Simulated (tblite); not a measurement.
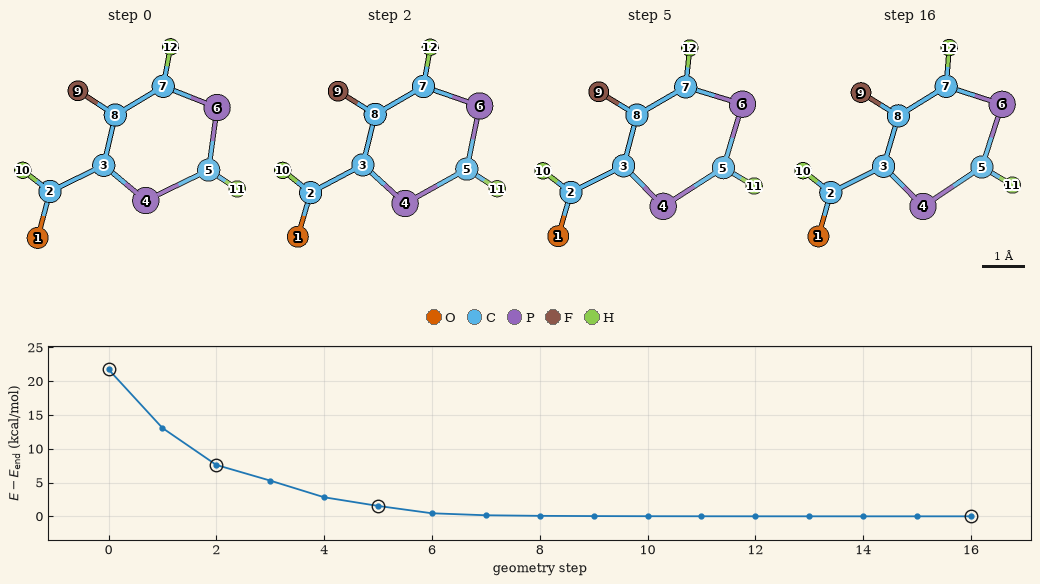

Frames of a relaxation of C5H3FOP2, marked on the history of the run. A ball-and-stick model, seen at a tilt.

These are results of GFN2-xTB geometry optimisation, gas phase in tblite, not measurements. 

Q: What happens along the run?

A: Over 16 geometry steps the energy falls by 21.8 kcal/mol. The atom that moves furthest after the best rigid fit is C5 (0.22 Å). By element the largest moves are C 0.22 Å, H 0.19 Å, P 0.16 Å, F 0.11 Å, O 0.04 Å. Among the contacts that change: O1–C2 1.274 → 1.208 Å, C3–P4 1.716 → 1.758 Å, C5–H11 1.064 → 1.086 Å, C2–H10 1.083 → 1.102 Å. Bond angles that change, for instance: P4–C5–P6 112.8° → 133.0°, C3–P4–C5 115.8° → 101.9°, C5–P6–C7 116.4° → 102.7°. From step 0 to 2: P4 moves most (0.08 Å), energy −14.1 kcal/mol. From step 2 to 5: H11 moves most (0.13 Å), energy −6.07 kcal/mol. From step 5 to 16: F9 moves most (0.07 Å), energy −1.54 kcal/mol.

Timing: the GFN2-xTB geometry optimisation behind this (12 atoms in its input) needed 0.1 s on one thread of Arm Neoverse V2, with a peak memory of 0.18 GiB. The host was shared with other jobs, which can slow a run.
